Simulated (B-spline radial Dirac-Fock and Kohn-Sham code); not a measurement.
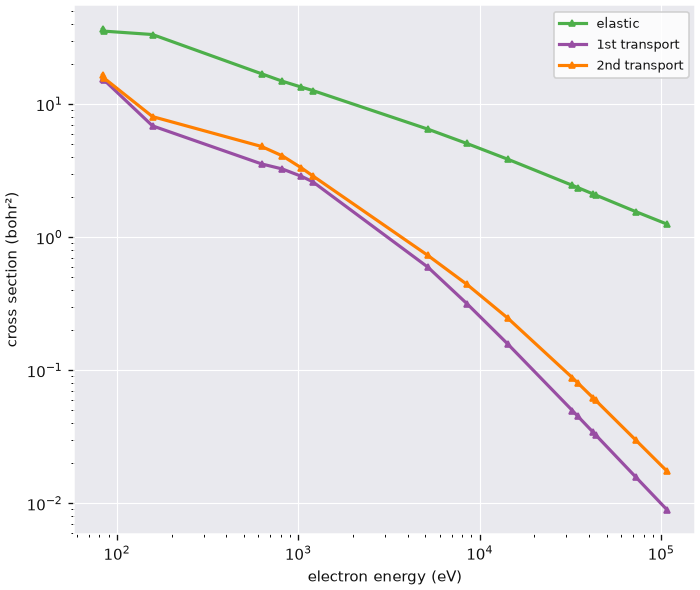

Integrated elastic and transport cross sections for electrons against energy. System: the tennessine atom. The calculation used Dirac partial waves in the static Dirac–Fock field with Furness–McCarthy exchange, no polarisation or absorption (a B-spline radial atomic code).

Q: What are the elastic and first transport cross sections at 108 keV?

A: 1.25 and 0.00891 bohr².

Q: Why does the transport cross section fall faster?

A: It weights each event by 1 − cos θ, and fast electrons are deflected by small angles: at 108 keV it is 140 times smaller than the elastic one.
